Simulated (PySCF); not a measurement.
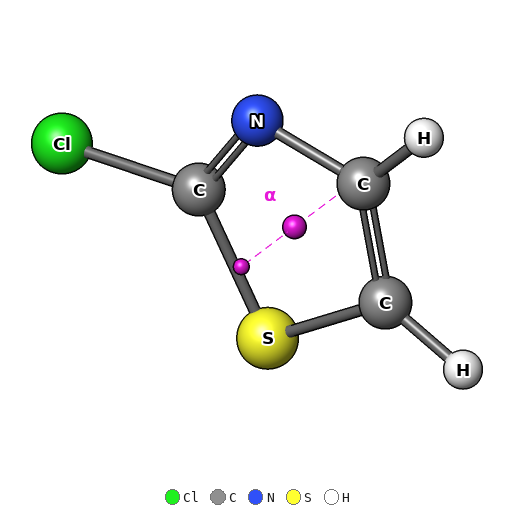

The small points mark where nucleus-independent chemical shifts (NICS) were computed: at the centre of each lettered ring and 1 Å above and below it. The geometry was computed by an optimisation with PBE0-D3(BJ)/def2-SVP. No frequency run is at hand to confirm it as a minimum. Method: GIAO PBE0/pcSseg-1 NMR shielding, non-relativistic, IEF-PCM dichloromethane (PySCF 2.14.0).

Give NICS(0), NICS(1) and the out-of-plane component NICS(1)zz for each ring (means of the two sides).

```tsv
ring	members	NICS(0)	NICS(1)	NICS(1)zz
α	C3NS	−12.5	−11.2	−25.9
```

Values in ppm.

What do the values say about the ring currents?

Ring α: diatropic, as in an aromatic ring. NICS is one index among several.

The PBE0/pcSseg-1 NMR shielding run behind this (8 atoms in its input) took 14 s on one thread (processor not recorded).
